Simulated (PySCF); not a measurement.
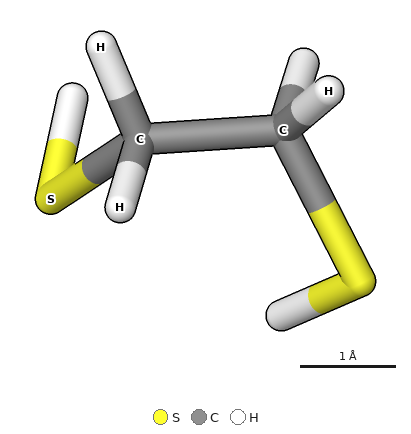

*The input geometry (stick view, seen at a tilt).*

Bond lengths as drawn: C–C 1.52 Å, C–H 1.10 Å, C–S 1.81 to 1.82 Å and H–S 1.35 Å.

**Single-point calculation, with input and output: C2H6S2**

- system: C2H6S2, SMILES SCCS
- method: r2SCAN/def2-TZVP single-point energy, gas phase (PySCF 2.14.0)

The geometry comes from this level: PBE0-D3(BJ)/def2-SVP.

## Input
```
{"job": {"xc": "r2SCAN", "basis": "def2-TZVP", "kind": "sp"}, "charge": 0, "multiplicity": 1}
S      1.462525     1.216049    -0.039082
C      0.490329    -0.129112     0.706815
C     -0.667840    -0.618873    -0.146103
S     -1.952130     0.627811    -0.445858
H      1.972052     0.487870    -1.057507
H      1.163971    -0.963258     0.959030
H      0.112636     0.292019     1.651045
H     -0.300164    -1.022658    -1.103748
H     -1.180938    -1.443545     0.374437
H     -1.091558     1.558350    -0.921556
```

The first line tells a small driver script what to run in PySCF; the rest is the geometry in Å.

Run on 1 CPU thread, shared host.

Launched with:
```bash
OMP_NUM_THREADS=1 python <driver script> task.json out
```

## Log
```
coarse grid: 37824 points
cycle   1  E = -876.1263641424  dE =  1.386e-01  |g| = 2.821e-01  |ddm| = 2.321e+00
cycle   2  E = -876.1158684456  dE =  1.050e-02  |g| = 3.523e-01  |ddm| = 6.677e-01
cycle   3  E = -876.1486817069  dE = -3.281e-02  |g| = 7.753e-02  |ddm| = 3.454e-01
cycle   4  E = -876.1501584015  dE = -1.477e-03  |g| = 3.361e-02  |ddm| = 1.008e-01
cycle   5  E = -876.1504364955  dE = -2.781e-04  |g| = 5.419e-03  |ddm| = 3.134e-02
cycle   6  E = -876.1504436129  dE = -7.117e-06  |g| = 1.787e-03  |ddm| = 6.795e-03
final grid: 78144 points
cycle   7  E = -876.1505249589  dE = -3.092e-07  |g| = 2.661e-03  |ddm| = 6.538e-03
cycle   8  E = -876.1505220009  dE =  2.958e-06  |g| = 4.170e-03  |ddm| = 6.764e-03
cycle   9  E = -876.1505269604  dE = -4.960e-06  |g| = 5.008e-04  |ddm| = 4.072e-03
cycle  10  E = -876.1505270278  dE = -6.739e-08  |g| = 1.072e-04  |ddm| = 5.229e-04
cycle  11  E = -876.1505270308  dE = -2.982e-09  |g| = 2.440e-05  |ddm| = 1.076e-04
cycle  12  E = -876.1505270309  dE = -1.430e-10  |g| = 6.903e-06  |ddm| = 2.519e-05
```

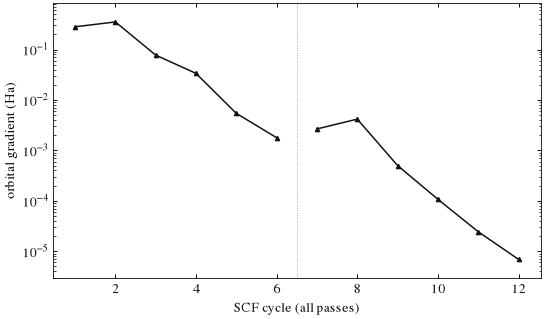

*Convergence of the self-consistent field: orbital gradient against the SCF cycle. The dotted line marks the change from a coarse to the final integration grid.*

The first 6 cycles use a coarse grid, the final grid takes over at cycle 7, and the field converges after 12 cycles in all.

```
converged SCF energy = -876.1505270309
```

## Key numbers

```tsv
quantity	value
outcome	converged
total energy	−876.150527 hartree
HOMO	−5.83 eV
LUMO	−0.42 eV
dipole moment	2.17 D
wall time	14 s
peak memory	0.55 GiB
```

Hardware: one thread of Arm Neoverse V2. The machine was shared with other jobs.
